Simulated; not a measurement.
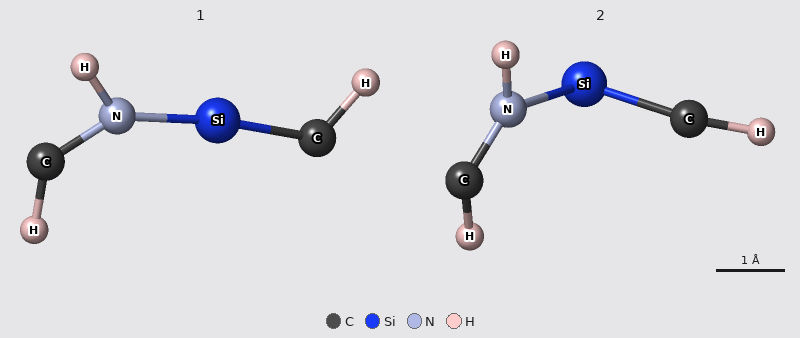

Two geometries of C$_{2}$H$_{3}$NSi, drawn at one scale. One is the start of a relaxation, the other its converged end. A ball-and-stick model, seen at a tilt.

The calculation used an electronic-structure code, RKS B3LYP-D4/def2-SVP. Set-up: no spin polarisation; force threshold 0.02 eV/Å; at most 50 steps.

Which one is relaxed?

Answer. Structure 2 is the relaxed one. The run was meant to prepare an end point of a later path (hydrogen shift) calculation, from a guessed geometry; whether the relaxed structure still is that end point isn't judged here. After 28 accepted moves (35 points after the start) the energy has fallen by 224.3 kJ/mol. Largest force component: 5.1 eV/Å at the start, 0.0058 eV/Å at the end. The line search rejected the trial steps at points 8, 12, 16, 22, 24, 25, 28 of the run, counted from 0. The atom that moves furthest after the best rigid fit is the Si atom (1.06 Å). Largest moves by element: Si 1.06 Å, H 0.78 Å, C 0.68 Å, N 0.17 Å. Near-neighbour distances that change, for instance: N–Si 1.666 → 1.947 Å, C–Si 1.712 → 1.674 Å, C–H 1.091 → 1.108 Å, H–N 1.040 → 1.022 Å. Among the angles between lasting bonds that change: C–Si–N 173.1° → 107.0°, Si–C–H 115.9° → 157.5°, C–N–H 84.4° → 118.2°.

Cost: the B3LYP-D4/def2-SVP relaxation behind this (7 atoms in its input) took 55 s (wall time) on one thread of Intel Xeon 6975P-C (Granite Rapids). Launch command: `dft run input.yaml --threads 1 --pin off --max-ram 2048MiB --backend cpu --events-out ev --progress --plain --runs-dir out`. The host was shared with other jobs. The program was a development build.
